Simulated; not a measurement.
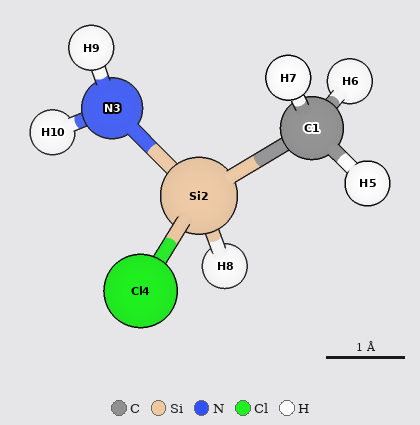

The structure as given in the input (ball-and-stick view, seen at a tilt; atoms are numbered from 1 in the order of the input). Bond lengths as drawn: Cl–Si 2.08 Å, C–H 1.09 Å, C–Si 1.85 Å, H–N 1.01 Å, H–Si 1.48 Å and N–Si 1.71 Å.

Run report: CH6ClNSi, single-point calculation

- system: CH6ClNSi
- method: B3LYP/6-31G*, RKS

The geometry comes from this level: PBE0-D4/def2-TZVP.

Input
```yaml
crystal:
  periodic: [false, false, false]
  atoms:
    - symbol: C
      position_ang: [-0.924300, 0.960300, -0.429600]
    - symbol: Si
      position_ang: [-0.055600, -0.637600, -0.073400]
    - symbol: N
      position_ang: [1.200800, -0.379200, 1.050800]
    - symbol: Cl
      position_ang: [0.594900, -1.392500, -1.900800]
    - symbol: H
      position_ang: [-1.720000, 0.809500, -1.161600]
    - symbol: H
      position_ang: [-1.359500, 1.369700, 0.485000]
    - symbol: H
      position_ang: [-0.226900, 1.694300, -0.841400]
    - symbol: H
      position_ang: [-0.936500, -1.689500, 0.482600]
    - symbol: H
      position_ang: [1.847500, 0.382600, 0.917600]
    - symbol: H
      position_ang: [1.662700, -1.168700, 1.473800]
basis:
  gaussian:
    orbitals: 6-31G_st_-spherical.json
hamiltonian:
  xc: {name: B3LYP}
accuracy: high
output:
  orbitals: {seedname: orbitals}
```

Machine: 1 thread of Arm Neoverse V2, 24 GiB of memory available, shared host.

Launched with:
```bash
dft run input.yaml --threads 1 --pin off --max-ram 3480MiB --events-out events.jsonl --progress --plain --runs-dir runs
```

The program's output
```
Functional definition: B3LYP
  name "B3LYP"
  parameter a0 = 0.2
  parameter ax = 0.72
  parameter ac = 0.81
  exchange = (1 - a0 - ax)*slater_x + ax*b88_x + a0*exact_x
  correlation = (1 - ac)*vwn_rpa_c + ac*lyp_c
1774 factors; integrals over basis functions are off by at most 3.6e-9 eV
mean field evaluation 1: about -23018.2565 eV, gradient 6.5e1 eV
mean field evaluation 2: about -23009.2209 eV, gradient 8.7e1 eV
mean field evaluation 4: about -23027.2415 eV, gradient 3.7e0 eV
mean field evaluation 8: about -23027.4631 eV, gradient 3.7e-1 eV
mean field evaluation 16: about -23027.4635 eV, gradient 2.4e-5 eV
mean field -23027.46348010 eV, -846.2436743182 hartree, gradient 7.8e-8 eV, S^2 0.000000; 0 other end points of the search recorded, 0 dependent functions left out
reference -23027.46351899 eV, -846.2436757476 hartree; 25, 25 occupied and 51, 51 virtual orbitals, 1774 factors
Total energy: -23027.46351899 eV, -846.2436757476 hartree
```

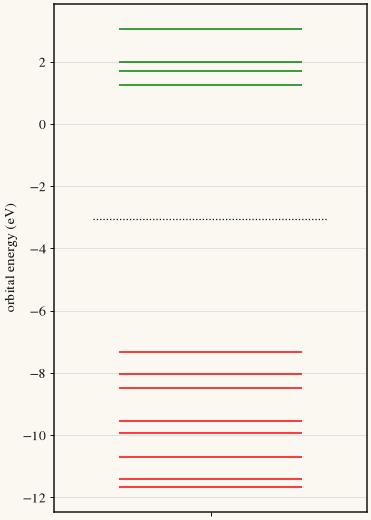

Orbital energies near the frontier; the dotted line parts filled from empty levels, and levels within 0.02 eV of each other stand side by side. Highest filled −7.34 eV, lowest empty 1.24 eV, 8.58 eV apart.

Results in brief

| quantity | value |
| --- | --- |
| outcome | converged |
| total energy | −846.243676 hartree |
| basis functions | 76 |
| SCF solution under orbital rotations | stable |
| HOMO | −7.34 eV |
| LUMO | 1.24 eV |
| wall time | 8.1 s |
| peak memory | 0.26 GiB |
